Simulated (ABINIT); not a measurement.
# GeH2 (P-3m1): zone-centre phonons

Which modes does GeH2 (P-3m1) have at the zone centre?

Program: ABINIT 10.8.3. Level of theory: DFT LDA, scalar-relativistic, plane waves, HGH norm-conserving pseudopotentials. Results are calculated unless marked as measured.

The structure was built from a prototype and need not be the compound's stable phase.

## Step 1: The structure

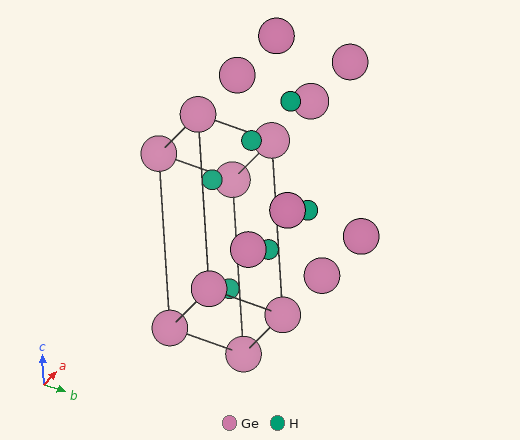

Start, viewed from a free direction; germanium pink, hydrogen teal. 3×1×1 cells are drawn. Some periodic images of atoms are drawn too.

## Step 2: A probe with smearing

A first run with smearing and empty bands tells whether the crystal has a gap, which decides between fixed occupations and smearing later on.

Contents of probe.abi:

```
# ground state
tolvrs 1.0d-08
prtden 1
prtwf 1

# basis, mesh and filling
ecut 35.0
ixc 7
ngkpt 6 6 4
nshiftk 1
shiftk 0.0 0.0 0.0
istwfk *1
occopt 7
tsmear 0.005
nband 8
nstep 100
diemac 9.0
prtebands 0
prtgsr 0

# cell and atoms
acell 3*1.0 Angstrom
rprim 
    3.334997274 0.0 0.0
    -1.667498637 2.888192361 0.0
    0.0 0.0 5.4027
ntypat 2
znucl 32 1
natom 3
typat 1 2 2
xred 
    0.0 0.0 0.0
    1/3 2/3 0.25
    2/3 1/3 0.75
pp_dirpath "./pseudo"
pseudos "Ge.hgh, H.hgh"
```

Launch:

```sh
$ OMP_NUM_THREADS=1 mpirun -n 4 abinit probe.abi > probe.log
```

Numbers of over 12 decimals in the logs are rounded to 6 here.

probe.abo, the main output file:

```text
[banners, grids, parts of the stress and lines that vanish by symmetry left out]
- input  file    -> probe.abi
- output file    -> probe.abo
- root for input  files -> probei
[...]
Symmetries : space group P-3 m 1 (#164); Bravais hP (primitive hexag.)
[...]
mpw =        3532          nfft =       77760          nkpt =          24
[...]
== DATASET  1 ==================================================================
[...]
cutoff_energies: {ecut:  35.0, pawecutdg:  -1.0, }
[...]
Exchange-correlation functional for the present dataset will be:
  LDA: Perdew-Wang 92 LSD fit to Ceperley-Alder data - ixc=7
[...]
ETOT  1  -5.019741    -5.020E+00 1.890E-02 6.628E+01
 ETOT  2  -5.029896    -1.015E-02 6.566E-04 1.492E+01
 ETOT  3  -5.031077    -1.181E-03 1.036E-04 4.090E-01
 ETOT  4  -5.031122    -4.421E-05 4.383E-05 1.893E-01
 ETOT  5  -5.031132    -1.065E-05 2.613E-06 2.601E-04
 ETOT  6  -5.031132    -3.213E-08 6.007E-06 2.735E-05
 ETOT  7  -5.031132    -1.987E-09 3.879E-07 2.119E-07
 ETOT  8  -5.031132    -2.548E-11 1.131E-06 3.982E-09
 At SCF step    8       vres2   =  3.98E-09 < tolvrs=  1.00E-08 =>converged.
[...]
sigma(1 1)=  3.00811174E-04  sigma(3 2)=  0.00000000E+00
  sigma(2 2)=  3.00811174E-04  sigma(3 1)=  0.00000000E+00
  sigma(3 3)=  4.14040179E-04  sigma(2 1)=  0.00000000E+00
[...]
convergence: {deltae: -2.548E-11, res2:  3.982E-09, residm:  1.131E-06, diffor: null, }
etotal    :  -5.03113219E+00
[...]
sigma(1 1)=  3.00811174E-04  sigma(3 2)=  0.00000000E+00
  sigma(2 2)=  3.00811174E-04  sigma(3 1)=  0.00000000E+00
  sigma(3 3)=  4.14040179E-04  sigma(2 1)=  0.00000000E+00
[...]
- sigma(1 1)=  8.85017030E+00  sigma(3 2)=  0.00000000E+00
- sigma(2 2)=  8.85017029E+00  sigma(3 1)=  0.00000000E+00
- sigma(3 3)=  1.21814826E+01  sigma(2 1)=  0.00000000E+00
[...]
fcart     -0.0000000000E+00  6.5779851666E-29 -0.0000000000E+00
           strten      3.0081117421E-04  3.0081117413E-04  4.1404017861E-04
================================================================================

[key lines of the parts left out:]
pressure_GPa:  -9.9606E+00
```

The job ended after 4.7 s (4 MPI ranks of Arm Neoverse V1, shared host; 19 s of CPU time).

Read from the output:

```
volume per atom   : 17.35 Å³
pressure          : -9.961 GPa
gap on the k-mesh : 0 eV
```

No gap opens on this mesh, so smearing is kept; the printed pressure holds the stress of the finite basis too.

## Step 3: Rough relaxation

The typed start is rough, so a first relaxation with smearing and loose thresholds takes it towards rest cheaply.

Contents of prerelax.abi:

```
# relaxation
ionmov 2
optcell 2
dilatmx 1.15
chkdilatmx 0
ntime 40
tolmxf 3.0d-04
tolvrs 1.0d-10
prtwf 0
prtden 0
chksymtnons 0

# basis, mesh and filling
ecut 35.0
ecutsm 3.0
ixc 7
ngkpt 6 6 4
nshiftk 1
shiftk 0.0 0.0 0.0
istwfk *1
occopt 7
tsmear 0.005
nband 8
nstep 100
diemac 1000000.0
prtebands 0
prtgsr 0

# cell and atoms
acell 3*1.0 Angstrom
rprim 
    3.334997274 0.0 0.0
    -1.667498637 2.888192361 0.0
    0.0 0.0 5.4027
ntypat 2
znucl 32 1
natom 3
typat 1 2 2
xred 
    0.0 0.0 0.0
    1/3 2/3 0.25
    2/3 1/3 0.75
pp_dirpath "./pseudo"
pseudos "Ge.hgh, H.hgh"
```

Launch:

```sh
$ OMP_NUM_THREADS=1 mpirun -n 4 abinit prerelax.abi > prerelax.log
```

prerelax.abo, the main output file:

```text
[banners, grids, parts of the stress and lines that vanish by symmetry left out]
- input  file    -> prerelax.abi
- output file    -> prerelax.abo
- root for input  files -> prerelaxi
[...]
Symmetries : space group P-3 m 1 (#164); Bravais hP (primitive hexag.)
[...]
mpw =        5360          nfft =      102400          nkpt =          24
[...]
== DATASET  1 ==================================================================
[...]
cutoff_energies: {ecut:  35.0, pawecutdg:  -1.0, }
[...]
Exchange-correlation functional for the present dataset will be:
  LDA: Perdew-Wang 92 LSD fit to Ceperley-Alder data - ixc=7
[...]
ETOT  1  -5.019687    -5.020E+00 1.315E-02 8.700E+01
 ETOT  2  -5.030235    -1.055E-02 1.315E-04 9.987E+00
 ETOT  3  -5.030848    -6.128E-04 5.545E-05 4.713E-01
 ETOT  4  -5.030881    -3.291E-05 2.091E-05 2.800E-01
 ETOT  5  -5.030890    -9.728E-06 9.185E-06 2.608E-03
[...]
ETOT  5  -5.082987    -1.383E-12 8.045E-10 7.195E-11
 At SCF step    5       vres2   =  7.20E-11 < tolvrs=  1.00E-10 =>converged.
[...]
sigma(1 1)= -7.97977558E-07  sigma(3 2)=  0.00000000E+00
  sigma(2 2)= -7.97977695E-07  sigma(3 1)=  0.00000000E+00
  sigma(3 3)=  8.86925700E-08  sigma(2 1)=  0.00000000E+00
[...]
convergence: {deltae: -1.383E-12, res2:  7.195E-11, residm:  8.045E-10, diffor: null, }
etotal    :  -5.08298731E+00
[...]
At Broyd/MD step  21, gradients are converged :
[...]
sigma(1 1)= -7.97977558E-07  sigma(3 2)=  0.00000000E+00
  sigma(2 2)= -7.97977695E-07  sigma(3 1)=  0.00000000E+00
  sigma(3 3)=  8.86925700E-08  sigma(2 1)=  0.00000000E+00
[...]
- sigma(1 1)= -2.34773103E-02  sigma(3 2)=  0.00000000E+00
- sigma(2 2)= -2.34773143E-02  sigma(3 1)=  0.00000000E+00
- sigma(3 3)=  2.60942550E-03  sigma(2 1)=  0.00000000E+00
[...]
fcart     -0.0000000000E+00 -0.0000000000E+00 -0.0000000000E+00
           strten     -7.9797755760E-07 -7.9797769518E-07  8.8692570006E-08
================================================================================

[key lines of the parts left out:]
pressure_GPa:   1.4782E-02
Total energy (etotal) [Ha]= -5.08298731203114E+00
```

The job ended after 1.8 min (4 MPI ranks).

Relaxation path:

```csv
step,energy less that of the first step (eV),largest force (eV/Å),volume (Å³)
1,0.0000,1.1498,52.04
2,-0.1212,1.1461,50.52
3,22.7541,10.4625,8.37
4,-0.5649,1.0191,45.16
5,-0.8551,0.9411,41.39
6,-0.8478,0.9830,25.90
7,-1.2289,0.1718,33.66
8,-1.2474,0.0665,32.93
9,-1.2941,0.1838,31.40
10,-1.3334,0.3238,30.59
11,-1.3673,0.3545,29.74
12,-1.3708,0.3153,29.85
13,-1.3734,0.2807,29.99
14,-1.3761,0.2574,30.21
15,-1.3786,0.0728,31.35
16,-1.3876,0.1322,30.73
17,-1.4072,0.1671,29.06
18,-1.4147,0.1045,28.10
19,-1.4173,0.0252,28.08
20,-1.4176,0.0005,28.22
21,-1.4176,0.0002,28.23
```

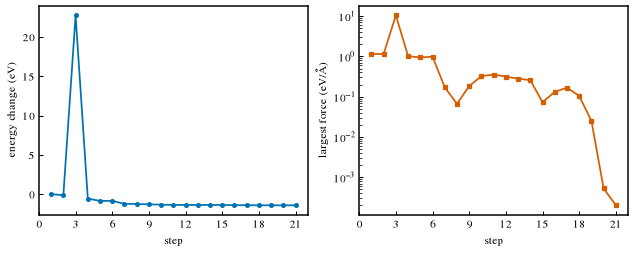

Energy and largest force along the relaxation.

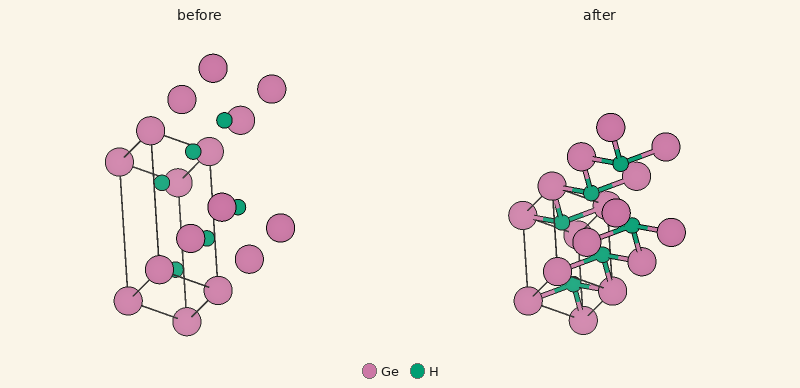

The structure before and after the relaxation, drawn at the same scale. Bonds to atoms that aren't drawn are left out.

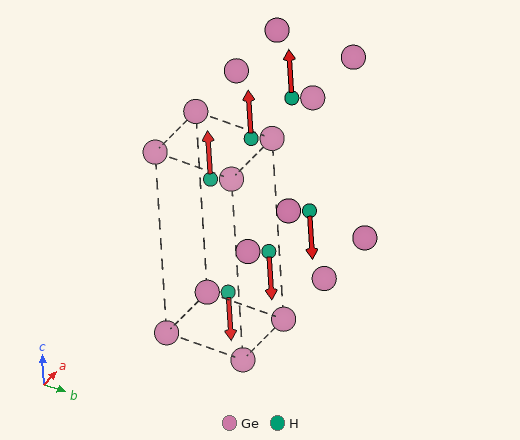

Displacements in the relaxation, exaggerated, measured against the changing cell; the longest in the cell stands for 0.05 Å. 3×1×1 cells are drawn. Some periodic images of atoms are drawn too.

```csv
cell as run,before,after,change
a (Å),3.335,3.131,-6.1 %
b (Å),3.335,3.131,-6.1 %
c (Å),5.403,3.325,-38.5 %
volume (Å³/atom),17.35,9.41,-45.8 %
```

The atoms that moved most (Å, as changes of fractional coordinates times the final cell):

```csv
atom,dx,dy,dz,length
H2,0.000,0.000,-0.053,0.053
H3,0.000,0.000,0.053,0.053
```

Final coordinates:

```xyz
3
Lattice="3.1313 0.0000 0.0000 -1.5656 2.7118 0.0000 0.0000 0.0000 3.3246" Properties=species:S:1:pos:R:3 pbc="T T T"
Ge    0.0000    0.0000    0.0000
H     0.0000    1.8078    0.7783
H     1.5656    0.9039    2.5463
```

Read from the output:

* volume per atom: 9.410 Å³
* pressure: 0.01478 GPa

The volume changes by -45.8 % in this run and stands -45.8 % from the first cell.

## Step 4: Rough relaxation

The cell changed much, so the rough relaxation is repeated on a basis made for the new cell.

prerelax.abi: that of step 3 with these lines changed.

```diff
@@ -16,3 +16,3 @@
 ixc 7
-ngkpt 6 6 4
+ngkpt 6 6 6
 nshiftk 1
@@ -31,5 +31,5 @@
 rprim 
-    3.334997274 0.0 0.0
-    -1.667498637 2.888192361 0.0
-    0.0 0.0 5.4027
+    3.131278213 0.0 0.0
+    -1.565639106 2.711766479 0.0
+    0.0 0.0 3.324579759
 ntypat 2
@@ -40,4 +40,4 @@
     0.0 0.0 0.0
-    1/3 2/3 0.25
-    2/3 1/3 0.75
+    1/3 2/3 0.2340919419
+    2/3 1/3 0.7659080581
 pp_dirpath "./pseudo"
```

prerelax.abo, the main output file:

```text
[banners, grids, parts of the stress and lines that vanish by symmetry left out]
- input  file    -> prerelax.abi
- output file    -> prerelax.abo
- root for input  files -> prerelaxi
[...]
Symmetries : space group P-3 m 1 (#164); Bravais hP (primitive hexag.)
[...]
mpw =        2895          nfft =       64000          nkpt =          34
[...]
== DATASET  1 ==================================================================
[...]
cutoff_energies: {ecut:  35.0, pawecutdg:  -1.0, }
[...]
Exchange-correlation functional for the present dataset will be:
  LDA: Perdew-Wang 92 LSD fit to Ceperley-Alder data - ixc=7
[...]
ETOT  1  -5.077004    -5.077E+00 7.392E-02 2.844E+01
 ETOT  2  -5.086089    -9.085E-03 1.144E-03 5.994E-01
 ETOT  3  -5.086157    -6.813E-05 3.102E-04 1.583E-02
 ETOT  4  -5.086159    -1.896E-06 3.136E-04 6.767E-04
 ETOT  5  -5.086159    -4.132E-08 4.237E-05 1.850E-06
[...]
ETOT  5  -5.086429    -2.283E-13 4.488E-14 2.645E-11
 At SCF step    5       vres2   =  2.64E-11 < tolvrs=  1.00E-10 =>converged.
[...]
sigma(1 1)=  2.78527130E-06  sigma(3 2)=  0.00000000E+00
  sigma(2 2)=  2.78527109E-06  sigma(3 1)=  0.00000000E+00
  sigma(3 3)= -2.26943399E-08  sigma(2 1)= -2.41203233E-13
[...]
convergence: {deltae: -2.283E-13, res2:  2.645E-11, residm:  4.488E-14, diffor: null, }
etotal    :  -5.08642873E+00
[...]
At Broyd/MD step   9, gradients are converged :
[...]
sigma(1 1)=  2.78527130E-06  sigma(3 2)=  0.00000000E+00
  sigma(2 2)=  2.78527109E-06  sigma(3 1)=  0.00000000E+00
  sigma(3 3)= -2.26943399E-08  sigma(2 1)= -2.41203233E-13
[...]
- sigma(1 1)=  8.19455109E-02  sigma(3 2)=  0.00000000E+00
- sigma(2 2)=  8.19455045E-02  sigma(3 1)=  0.00000000E+00
- sigma(3 3)= -6.67690531E-04  sigma(2 1)= -7.09644411E-09
[...]
fcart     -0.0000000000E+00 -5.5948088143E-28 -0.0000000000E+00
           strten      2.7852713043E-06  2.7852710870E-06 -2.2694339873E-08
================================================================================

[key lines of the parts left out:]
pressure_GPa:  -5.4408E-02
Total energy (etotal) [Ha]= -5.08642873127190E+00
```

Wall time 35 s (4 MPI ranks); 2.3 min of CPU time.

Relaxation path:

```csv
step,energy less that of the first step (eV),largest force (eV/Å),volume (Å³)
1,0.0000,0.0049,28.23
2,-0.0008,0.0004,28.14
3,-0.0047,0.0482,27.32
4,-0.0053,0.0468,27.29
5,-0.0071,0.0278,27.24
6,-0.0071,0.0260,27.24
7,-0.0072,0.0145,27.24
8,-0.0073,0.0047,27.22
9,-0.0073,0.0012,27.19
```

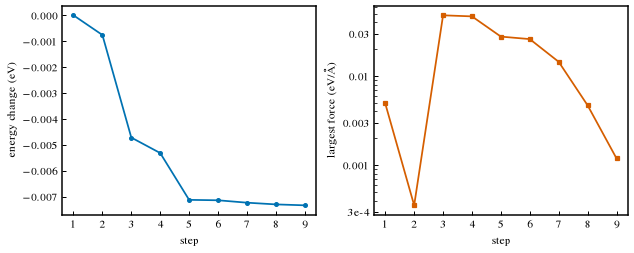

Energy and largest force along the relaxation.

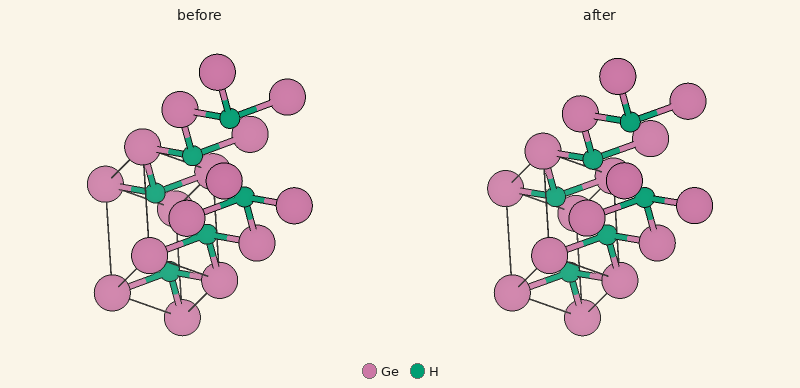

The structure before and after the relaxation, drawn at the same scale. Bonds to atoms that aren't drawn are left out.

```csv
"conventional cell, symmetrised",before,after,change
a (Å),3.131,3.137,+0.2 %
b (Å),3.131,3.137,+0.2 %
c (Å),3.325,3.191,-4.0 %
volume (Å³/atom),9.41,9.06,-3.7 %
```

The atoms that moved most (Å, as changes of fractional coordinates times the final cell):

```csv
atom,dx,dy,dz,length
H2,0.000,0.000,0.011,0.011
H3,0.000,0.000,-0.011,0.011
```

Final coordinates:

```xyz
3
Lattice="3.1368 0.0000 0.0000 -1.5684 2.7166 0.0000 0.0000 0.0000 3.1910" Properties=species:S:1:pos:R:3 pbc="T T T"
Ge    0.0000    0.0000    0.0000
H     0.0000    1.8111    0.7582
H     1.5684    0.9055    2.4329
```

Read from the output:

```
volume per atom : 9.064 Å³
pressure        : -0.05441 GPa
```

The volume changes by -3.7 % in this run and stands -47.7 % from the first cell.

(Continued in part 2 of 4.)

[Host names and launcher messages were left out of these logs when they were recorded.]

[Logs are printed without paths, hosts, clocks, repeated set-up lines and the standing remarks that a program may print on its own settings, such as how far it seeks lower states.]

[Hosts, paths, dates, database ids (printed as entryN), source tags and the programs' standing remarks are cut or masked in the printed files.]
